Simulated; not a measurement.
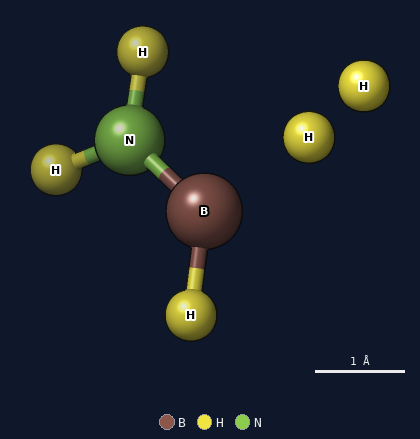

Fig. 1: The structure as given in the input (ball-and-stick view, seen at a tilt). Bond lengths as drawn: B–H 1.19 Å, B–N 1.38 Å and H–N 1.01 Å.

**Molecular dynamics of BNH$_{5}$ (part 1 of 3)**

The run: molecular dynamics of BNH$_{5}$, multiplicity 2. Method and program: UKS B3LYP/def2-mTZVP.

It belongs to a series of runs on one base structure; here: dynamics from the highest image of the converged band.

**What the program printed**
```
Engine: dft, aarch64-unknown-linux-gnu
Functional definition: B3LYP
  parameter a0 = 0.2
  parameter ax = 0.72
  parameter ac = 0.81
  exchange = (1 - a0 - ax)*slater_x + ax*b88_x + a0*exact_x
  correlation = (1 - ac)*vwn_rpa_c + ac*lyp_c
542 factors; integrals over basis functions are off by at most 7.6e-4 eV
mean field evaluation 1: about -2240.1048 eV, gradient 4.1e1 eV
mean field evaluation 2: about -2230.0881 eV, gradient 6.0e1 eV
mean field evaluation 4: about -2246.5154 eV, gradient 2.7e0 eV
mean field evaluation 8: about -2246.5866 eV, gradient 6.5e-2 eV
mean field evaluation 16: about -2246.5867 eV, gradient 3.3e-5 eV
mean field -2246.58667822 eV, -82.5605376335 hartree, gradient 3.3e-5 eV, S^2 0.757476; 0 other end points of the search recorded, 0 dependent functions left out
the calculation of the forces begins
reference -2246.58689781 eV, -82.5605457034 hartree; 9, 8 occupied and 44, 45 virtual orbitals, 542 factors
md step     0: t =     0.00 fs  T =   300.0 K  F+E_penalty+E_count = -2246.58667822 eV  E_kin = 0.193890 eV  conserved = -2246.39278822 eV  (27 SCF iters)
these checks for a lower state are left out or cut short: starts, cluster_reference, orbital_swaps, neighbouring_geometries, increment
542 factors; integrals over basis functions are off by at most 7.7e-4 eV
mean field -2246.57978780 eV, -82.5602844153 hartree, gradient 2.5e-5 eV, S^2 0.757432; 0 other end points of the search recorded, 0 dependent functions left out
the calculation of the forces begins
reference -2246.58000762 eV, -82.5602924934 hartree; 9, 8 occupied and 44, 45 virtual orbitals, 542 factors
md step     1: t =     0.50 fs  T =   289.6 K  F+E_penalty+E_count = -2246.57978780 eV  E_kin = 0.187175 eV  conserved = -2246.39261299 eV  (31 SCF iters)
[... from here on the SCF iterations and repeated set-up lines of each step are left out, up to the last step ...]
md step     2: t =     1.00 fs  T =   261.8 K  F+E_penalty+E_count = -2246.56152297 eV  E_kin = 0.169221 eV  conserved = -2246.39230235 eV  (31 SCF iters)
md step     3: t =     1.50 fs  T =   223.7 K  F+E_penalty+E_count = -2246.53653849 eV  E_kin = 0.144585 eV  conserved = -2246.39195397 eV  (31 SCF iters)
md step     4: t =     2.00 fs  T =   183.4 K  F+E_penalty+E_count = -2246.51019445 eV  E_kin = 0.118545 eV  conserved = -2246.39164963 eV  (26 SCF iters)
md step     5: t =     2.50 fs  T =   148.2 K  F+E_penalty+E_count = -2246.48724531 eV  E_kin = 0.095803 eV  conserved = -2246.39144218 eV  (26 SCF iters)
md step     6: t =     3.00 fs  T =   123.2 K  F+E_penalty+E_count = -2246.47096628 eV  E_kin = 0.079613 eV  conserved = -2246.39135338 eV  (26 SCF iters)
md step     7: t =     3.50 fs  T =   110.5 K  F+E_penalty+E_count = -2246.46277345 eV  E_kin = 0.071396 eV  conserved = -2246.39137766 eV  (26 SCF iters)
md step     8: t =     4.00 fs  T =   109.5 K  F+E_penalty+E_count = -2246.46229064 eV  E_kin = 0.070802 eV  conserved = -2246.39148907 eV  (26 SCF iters)
md step     9: t =     4.50 fs  T =   117.8 K  F+E_penalty+E_count = -2246.46775755 eV  E_kin = 0.076108 eV  conserved = -2246.39164979 eV  (25 SCF iters)
md step    10: t =     5.00 fs  T =   131.2 K  F+E_penalty+E_count = -2246.47663628 eV  E_kin = 0.084815 eV  conserved = -2246.39182107 eV  (26 SCF iters)
md step    11: t =     5.50 fs  T =   145.8 K  F+E_penalty+E_count = -2246.48623735 eV  E_kin = 0.094262 eV  conserved = -2246.39197498 eV  (26 SCF iters)
md step    12: t =     6.00 fs  T =   157.9 K  F+E_penalty+E_count = -2246.49417674 eV  E_kin = 0.102074 eV  conserved = -2246.39210255 eV  (27 SCF iters)
md step    13: t =     6.50 fs  T =   164.5 K  F+E_penalty+E_count = -2246.49854303 eV  E_kin = 0.106334 eV  conserved = -2246.39220941 eV  (26 SCF iters)
md step    14: t =     7.00 fs  T =   163.3 K  F+E_penalty+E_count = -2246.49784418 eV  E_kin = 0.105549 eV  conserved = -2246.39229565 eV  (26 SCF iters)
md step    15: t =     7.50 fs  T =   152.7 K  F+E_penalty+E_count = -2246.49103131 eV  E_kin = 0.098699 eV  conserved = -2246.39233248 eV  (26 SCF iters)
md step    16: t =     8.00 fs  T =   132.5 K  F+E_penalty+E_count = -2246.47792443 eV  E_kin = 0.085661 eV  conserved = -2246.39226370 eV  (26 SCF iters)
md step    17: t =     8.50 fs  T =   105.1 K  F+E_penalty+E_count = -2246.45999825 eV  E_kin = 0.067951 eV  conserved = -2246.39204730 eV  (26 SCF iters)
md step    18: t =     9.00 fs  T =    76.1 K  F+E_penalty+E_count = -2246.44091418 eV  E_kin = 0.049200 eV  conserved = -2246.39171375 eV  (25 SCF iters)
md step    19: t =     9.50 fs  T =    53.5 K  F+E_penalty+E_count = -2246.42597808 eV  E_kin = 0.034594 eV  conserved = -2246.39138415 eV  (26 SCF iters)
md step    20: t =    10.00 fs  T =    45.0 K  F+E_penalty+E_count = -2246.42029924 eV  E_kin = 0.029087 eV  conserved = -2246.39121270 eV  (28 SCF iters)
md step    21: t =    10.50 fs  T =    54.5 K  F+E_penalty+E_count = -2246.42650044 eV  E_kin = 0.035212 eV  conserved = -2246.39128805 eV  (26 SCF iters)
md step    22: t =    11.00 fs  T =    80.2 K  F+E_penalty+E_count = -2246.44339894 eV  E_kin = 0.051823 eV  conserved = -2246.39157590 eV  (26 SCF iters)
md step    23: t =    11.50 fs  T =   115.3 K  F+E_penalty+E_count = -2246.46649062 eV  E_kin = 0.074541 eV  conserved = -2246.39194973 eV  (26 SCF iters)
md step    24: t =    12.00 fs  T =   150.9 K  F+E_penalty+E_count = -2246.48982106 eV  E_kin = 0.097548 eV  conserved = -2246.39227344 eV  (26 SCF iters)
md step    25: t =    12.50 fs  T =   178.9 K  F+E_penalty+E_count = -2246.50806224 eV  E_kin = 0.115597 eV  conserved = -2246.39246528 eV  (32 SCF iters)
md step    26: t =    13.00 fs  T =   193.9 K  F+E_penalty+E_count = -2246.51784142 eV  E_kin = 0.125333 eV  conserved = -2246.39250820 eV  (32 SCF iters)
md step    27: t =    13.50 fs  T =   194.5 K  F+E_penalty+E_count = -2246.51811324 eV  E_kin = 0.125689 eV  conserved = -2246.39242419 eV  (32 SCF iters)
md step    28: t =    14.00 fs  T =   182.1 K  F+E_penalty+E_count = -2246.50990690 eV  E_kin = 0.117661 eV  conserved = -2246.39224594 eV  (32 SCF iters)
md step    29: t =    14.50 fs  T =   160.7 K  F+E_penalty+E_count = -2246.49585481 eV  E_kin = 0.103850 eV  conserved = -2246.39200438 eV  (32 SCF iters)
md step    30: t =    15.00 fs  T =   136.1 K  F+E_penalty+E_count = -2246.47968905 eV  E_kin = 0.087955 eV  conserved = -2246.39173414 eV  (26 SCF iters)
md step    31: t =    15.50 fs  T =   114.8 K  F+E_penalty+E_count = -2246.46564735 eV  E_kin = 0.074164 eV  conserved = -2246.39148334 eV  (25 SCF iters)
md step    32: t =    16.00 fs  T =   102.7 K  F+E_penalty+E_count = -2246.45766993 eV  E_kin = 0.066358 eV  conserved = -2246.39131214 eV  (25 SCF iters)
md step    33: t =    16.50 fs  T =   103.9 K  F+E_penalty+E_count = -2246.45843587 eV  E_kin = 0.067163 eV  conserved = -2246.39127311 eV  (25 SCF iters)
md step    34: t =    17.00 fs  T =   119.4 K  F+E_penalty+E_count = -2246.46854672 eV  E_kin = 0.077162 eV  conserved = -2246.39138438 eV  (25 SCF iters)
md step    35: t =    17.50 fs  T =   146.4 K  F+E_penalty+E_count = -2246.48625489 eV  E_kin = 0.094637 eV  conserved = -2246.39161758 eV  (26 SCF iters)
md step    36: t =    18.00 fs  T =   179.5 K  F+E_penalty+E_count = -2246.50791152 eV  E_kin = 0.116000 eV  conserved = -2246.39191153 eV  (26 SCF iters)
md step    37: t =    18.50 fs  T =   211.6 K  F+E_penalty+E_count = -2246.52893001 eV  E_kin = 0.136730 eV  conserved = -2246.39219963 eV  (26 SCF iters)
md step    38: t =    19.00 fs  T =   235.8 K  F+E_penalty+E_count = -2246.54485393 eV  E_kin = 0.152425 eV  conserved = -2246.39242897 eV  (33 SCF iters)
md step    39: t =    19.50 fs  T =   247.0 K  F+E_penalty+E_count = -2246.55222854 eV  E_kin = 0.159667 eV  conserved = -2246.39256108 eV  (32 SCF iters)
md step    40: t =    20.00 fs  T =   242.4 K  F+E_penalty+E_count = -2246.54923484 eV  E_kin = 0.156671 eV  conserved = -2246.39256369 eV  (28 SCF iters)
md step    41: t =    20.50 fs  T =   222.4 K  F+E_penalty+E_count = -2246.53617953 eV  E_kin = 0.143768 eV  conserved = -2246.39241186 eV  (32 SCF iters)
md step    42: t =    21.00 fs  T =   191.4 K  F+E_penalty+E_count = -2246.51580818 eV  E_kin = 0.123699 eV  conserved = -2246.39210921 eV  (32 SCF iters)
md step    43: t =    21.50 fs  T =   156.9 K  F+E_penalty+E_count = -2246.49313601 eV  E_kin = 0.101417 eV  conserved = -2246.39171880 eV  (27 SCF iters)
md step    44: t =    22.00 fs  T =   128.4 K  F+E_penalty+E_count = -2246.47438179 eV  E_kin = 0.083011 eV  conserved = -2246.39137068 eV  (26 SCF iters)
md step    45: t =    22.50 fs  T =   114.1 K  F+E_penalty+E_count = -2246.46495636 eV  E_kin = 0.073742 eV  conserved = -2246.39121393 eV  (25 SCF iters)
md step    46: t =    23.00 fs  T =   117.5 K  F+E_penalty+E_count = -2246.46724744 eV  E_kin = 0.075921 eV  conserved = -2246.39132678 eV  (26 SCF iters)
md step    47: t =    23.50 fs  T =   135.9 K  F+E_penalty+E_count = -2246.47949557 eV  E_kin = 0.087841 eV  conserved = -2246.39165482 eV  (26 SCF iters)
md step    48: t =    24.00 fs  T =   161.8 K  F+E_penalty+E_count = -2246.49662448 eV  E_kin = 0.104585 eV  conserved = -2246.39203914 eV  (32 SCF iters)
md step    49: t =    24.50 fs  T =   186.1 K  F+E_penalty+E_count = -2246.51260330 eV  E_kin = 0.120286 eV  conserved = -2246.39231726 eV  (32 SCF iters)
md step    50: t =    25.00 fs  T =   201.9 K  F+E_penalty+E_count = -2246.52288726 eV  E_kin = 0.130474 eV  conserved = -2246.39241342 eV  (32 SCF iters)
md step    51: t =    25.50 fs  T =   206.2 K  F+E_penalty+E_count = -2246.52561744 eV  E_kin = 0.133263 eV  conserved = -2246.39235468 eV  (32 SCF iters)
md step    52: t =    26.00 fs  T =   199.7 K  F+E_penalty+E_count = -2246.52130895 eV  E_kin = 0.129089 eV  conserved = -2246.39221967 eV  (32 SCF iters)
md step    53: t =    26.50 fs  T =   185.2 K  F+E_penalty+E_count = -2246.51174200 eV  E_kin = 0.119668 eV  conserved = -2246.39207360 eV  (32 SCF iters)
md step    54: t =    27.00 fs  T =   165.7 K  F+E_penalty+E_count = -2246.49899891 eV  E_kin = 0.107061 eV  conserved = -2246.39193763 eV  (32 SCF iters)
md step    55: t =    27.50 fs  T =   144.4 K  F+E_penalty+E_count = -2246.48511783 eV  E_kin = 0.093317 eV  conserved = -2246.39180111 eV  (32 SCF iters)
md step    56: t =    28.00 fs  T =   124.6 K  F+E_penalty+E_count = -2246.47220854 eV  E_kin = 0.080556 eV  conserved = -2246.39165266 eV  (26 SCF iters)
md step    57: t =    28.50 fs  T =   110.0 K  F+E_penalty+E_count = -2246.46258633 eV  E_kin = 0.071085 eV  conserved = -2246.39150157 eV  (26 SCF iters)
md step    58: t =    29.00 fs  T =   104.0 K  F+E_penalty+E_count = -2246.45860657 eV  E_kin = 0.067228 eV  conserved = -2246.39137837 eV  (27 SCF iters)
md step    59: t =    29.50 fs  T =   109.6 K  F+E_penalty+E_count = -2246.46218247 eV  E_kin = 0.070861 eV  conserved = -2246.39132144 eV  (26 SCF iters)
md step    60: t =    30.00 fs  T =   128.2 K  F+E_penalty+E_count = -2246.47418557 eV  E_kin = 0.082824 eV  conserved = -2246.39136120 eV  (28 SCF iters)
md step    61: t =    30.50 fs  T =   158.5 K  F+E_penalty+E_count = -2246.49397616 eV  E_kin = 0.102467 eV  conserved = -2246.39150881 eV  (26 SCF iters)
md step    62: t =    31.00 fs  T =   197.3 K  F+E_penalty+E_count = -2246.51924666 eV  E_kin = 0.127496 eV  conserved = -2246.39175059 eV  (31 SCF iters)
md step    63: t =    31.50 fs  T =   238.6 K  F+E_penalty+E_count = -2246.54627044 eV  E_kin = 0.154224 eV  conserved = -2246.39204608 eV  (31 SCF iters)
md step    64: t =    32.00 fs  T =   275.8 K  F+E_penalty+E_count = -2246.57058326 eV  E_kin = 0.178254 eV  conserved = -2246.39232893 eV  (31 SCF iters)
md step    65: t =    32.50 fs  T =   302.6 K  F+E_penalty+E_count = -2246.58806535 eV  E_kin = 0.195551 eV  conserved = -2246.39251454 eV  (31 SCF iters)
md step    66: t =    33.00 fs  T =   315.3 K  F+E_penalty+E_count = -2246.59627461 eV  E_kin = 0.203752 eV  conserved = -2246.39252212 eV  (31 SCF iters)
md step    67: t =    33.50 fs  T =   314.6 K  F+E_penalty+E_count = -2246.59565984 eV  E_kin = 0.203344 eV  conserved = -2246.39231588 eV  (31 SCF iters)
md step    68: t =    34.00 fs  T =   306.5 K  F+E_penalty+E_count = -2246.59002211 eV  E_kin = 0.198071 eV  conserved = -2246.39195131 eV  (31 SCF iters)
md step    69: t =    34.50 fs  T =   300.1 K  F+E_penalty+E_count = -2246.58556157 eV  E_kin = 0.193972 eV  conserved = -2246.39158991 eV  (31 SCF iters)
md step    70: t =    35.00 fs  T =   304.7 K  F+E_penalty+E_count = -2246.58836423 eV  E_kin = 0.196923 eV  conserved = -2246.39144078 eV  (29 SCF iters)
md step    71: t =    35.50 fs  T =   324.3 K  F+E_penalty+E_count = -2246.60125491 eV  E_kin = 0.209619 eV  conserved = -2246.39163612 eV  (31 SCF iters)
md step    72: t =    36.00 fs  T =   355.5 K  F+E_penalty+E_count = -2246.62185540 eV  E_kin = 0.229734 eV  conserved = -2246.39212156 eV  (30 SCF iters)
md step    73: t =    36.50 fs  T =   388.0 K  F+E_penalty+E_count = -2246.64341160 eV  E_kin = 0.250752 eV  conserved = -2246.39265986 eV  (30 SCF iters)
md step    74: t =    37.00 fs  T =   410.5 K  F+E_penalty+E_count = -2246.65829837 eV  E_kin = 0.265334 eV  conserved = -2246.39296443 eV  (30 SCF iters)
md step    75: t =    37.50 fs  T =   416.8 K  F+E_penalty+E_count = -2246.66224390 eV  E_kin = 0.269370 eV  conserved = -2246.39287366 eV  (30 SCF iters)
md step    76: t =    38.00 fs  T =   408.9 K  F+E_penalty+E_count = -2246.65672284 eV  E_kin = 0.264274 eV  conserved = -2246.39244896 eV  (29 SCF iters)
md step    77: t =    38.50 fs  T =   396.3 K  F+E_penalty+E_count = -2246.64807164 eV  E_kin = 0.256136 eV  conserved = -2246.39193554 eV  (31 SCF iters)
md step    78: t =    39.00 fs  T =   390.4 K  F+E_penalty+E_count = -2246.64389973 eV  E_kin = 0.252291 eV  conserved = -2246.39160896 eV  (31 SCF iters)
md step    79: t =    39.50 fs  T =   398.3 K  F+E_penalty+E_count = -2246.64903301 eV  E_kin = 0.257424 eV  conserved = -2246.39160934 eV  (27 SCF iters)
md step    80: t =    40.00 fs  T =   420.1 K  F+E_penalty+E_count = -2246.66340212 eV  E_kin = 0.271522 eV  conserved = -2246.39187964 eV  (31 SCF iters)
md step    81: t =    40.50 fs  T =   449.6 K  F+E_penalty+E_count = -2246.68280098 eV  E_kin = 0.290561 eV  conserved = -2246.39224014 eV  (30 SCF iters)
md step    82: t =    41.00 fs  T =   478.1 K  F+E_penalty+E_count = -2246.70150301 eV  E_kin = 0.308987 eV  conserved = -2246.39251625 eV  (30 SCF iters)
md step    83: t =    41.50 fs  T =   498.7 K  F+E_penalty+E_count = -2246.71490421 eV  E_kin = 0.322285 eV  conserved = -2246.39261911 eV  (30 SCF iters)
md step    84: t =    42.00 fs  T =   508.2 K  F+E_penalty+E_count = -2246.72096859 eV  E_kin = 0.328419 eV  conserved = -2246.39255007 eV  (30 SCF iters)
md step    85: t =    42.50 fs  T =   507.4 K  F+E_penalty+E_count = -2246.72032212 eV  E_kin = 0.327956 eV  conserved = -2246.39236610 eV  (30 SCF iters)
md step    86: t =    43.00 fs  T =   500.2 K  F+E_penalty+E_count = -2246.71545309 eV  E_kin = 0.323307 eV  conserved = -2246.39214602 eV  (30 SCF iters)
md step    87: t =    43.50 fs  T =   491.3 K  F+E_penalty+E_count = -2246.70952144 eV  E_kin = 0.317553 eV  conserved = -2246.39196866 eV  (30 SCF iters)
md step    88: t =    44.00 fs  T =   484.7 K  F+E_penalty+E_count = -2246.70513958 eV  E_kin = 0.313246 eV  conserved = -2246.39189339 eV  (29 SCF iters)
md step    89: t =    44.50 fs  T =   482.0 K  F+E_penalty+E_count = -2246.70345591 eV  E_kin = 0.311520 eV  conserved = -2246.39193630 eV  (29 SCF iters)
md step    90: t =    45.00 fs  T =   482.5 K  F+E_penalty+E_count = -2246.70391130 eV  E_kin = 0.311858 eV  conserved = -2246.39205373 eV  (30 SCF iters)
md step    91: t =    45.50 fs  T =   483.9 K  F+E_penalty+E_count = -2246.70490058 eV  E_kin = 0.312747 eV  conserved = -2246.39215377 eV  (31 SCF iters)
md step    92: t =    46.00 fs  T =   484.3 K  F+E_penalty+E_count = -2246.70514116 eV  E_kin = 0.312998 eV  conserved = -2246.39214330 eV  (30 SCF iters)
md step    93: t =    46.50 fs  T =   484.4 K  F+E_penalty+E_count = -2246.70503538 eV  E_kin = 0.313045 eV  conserved = -2246.39199008 eV  (30 SCF iters)
md step    94: t =    47.00 fs  T =   487.9 K  F+E_penalty+E_count = -2246.70710362 eV  E_kin = 0.315341 eV  conserved = -2246.39176308 eV  (30 SCF iters)
md step    95: t =    47.50 fs  T =   500.2 K  F+E_penalty+E_count = -2246.71491113 eV  E_kin = 0.323294 eV  conserved = -2246.39161700 eV  (30 SCF iters)
md step    96: t =    48.00 fs  T =   524.6 K  F+E_penalty+E_count = -2246.73075565 eV  E_kin = 0.339043 eV  conserved = -2246.39171284 eV  (29 SCF iters)
md step    97: t =    48.50 fs  T =   558.9 K  F+E_penalty+E_count = -2246.75331282 eV  E_kin = 0.361202 eV  conserved = -2246.39211125 eV  (30 SCF iters)
md step    98: t =    49.00 fs  T =   594.3 K  F+E_penalty+E_count = -2246.77680436 eV  E_kin = 0.384097 eV  conserved = -2246.39270722 eV  (27 SCF iters)
md step    99: t =    49.50 fs  T =   617.9 K  F+E_penalty+E_count = -2246.79263087 eV  E_kin = 0.399376 eV  conserved = -2246.39325469 eV  (30 SCF iters)
md step   100: t =    50.00 fs  T =   618.3 K  F+E_penalty+E_count = -2246.79307754 eV  E_kin = 0.399602 eV  conserved = -2246.39347534 eV  (30 SCF iters)
md step   101: t =    50.50 fs  T =   591.4 K  F+E_penalty+E_count = -2246.77544594 eV  E_kin = 0.382242 eV  conserved = -2246.39320345 eV  (30 SCF iters)
md step   102: t =    51.00 fs  T =   544.5 K  F+E_penalty+E_count = -2246.74443027 eV  E_kin = 0.351927 eV  conserved = -2246.39250279 eV  (30 SCF iters)
md step   103: t =    51.50 fs  T =   494.1 K  F+E_penalty+E_count = -2246.71102637 eV  E_kin = 0.319347 eV  conserved = -2246.39167916 eV  (30 SCF iters)
md step   104: t =    52.00 fs  T =   459.2 K  F+E_penalty+E_count = -2246.68788797 eV  E_kin = 0.296758 eV  conserved = -2246.39113043 eV  (30 SCF iters)
md step   105: t =    52.50 fs  T =   452.3 K  F+E_penalty+E_count = -2246.68339839 eV  E_kin = 0.292299 eV  conserved = -2246.39109964 eV  (24 SCF iters)
md step   106: t =    53.00 fs  T =   474.2 K  F+E_penalty+E_count = -2246.69803293 eV  E_kin = 0.306505 eV  conserved = -2246.39152795 eV  (30 SCF iters)
md step   107: t =    53.50 fs  T =   515.2 K  F+E_penalty+E_count = -2246.72512441 eV  E_kin = 0.332987 eV  conserved = -2246.39213732 eV  (30 SCF iters)
md step   108: t =    54.00 fs  T =   560.5 K  F+E_penalty+E_count = -2246.75492083 eV  E_kin = 0.362280 eV  conserved = -2246.39264060 eV  (29 SCF iters)
md step   109: t =    54.50 fs  T =   597.4 K  F+E_penalty+E_count = -2246.77895383 eV  E_kin = 0.386068 eV  conserved = -2246.39288631 eV  (29 SCF iters)
md step   110: t =    55.00 fs  T =   618.4 K  F+E_penalty+E_count = -2246.79253308 eV  E_kin = 0.399664 eV  conserved = -2246.39286951 eV  (29 SCF iters)
md step   111: t =    55.50 fs  T =   622.6 K  F+E_penalty+E_count = -2246.79505189 eV  E_kin = 0.402381 eV  conserved = -2246.39267104 eV  (29 SCF iters)
md step   112: t =    56.00 fs  T =   613.5 K  F+E_penalty+E_count = -2246.78890556 eV  E_kin = 0.396510 eV  conserved = -2246.39239604 eV  (29 SCF iters)
md step   113: t =    56.50 fs  T =   596.9 K  F+E_penalty+E_count = -2246.77793688 eV  E_kin = 0.385802 eV  conserved = -2246.39213443 eV  (29 SCF iters)
```

Cost: the B3LYP/def2-mTZVP dynamics run behind this (7 atoms in its input) took 5.9 min of wall time on one thread of Arm Neoverse V1, with a peak memory of 0.11 GiB. Launch command: `dft run input.yaml --threads 1 --pin off --max-ram 2048MiB --backend cpu --events-out ev --progress --plain --runs-dir out`. The host was shared with other jobs. The program was a development build.
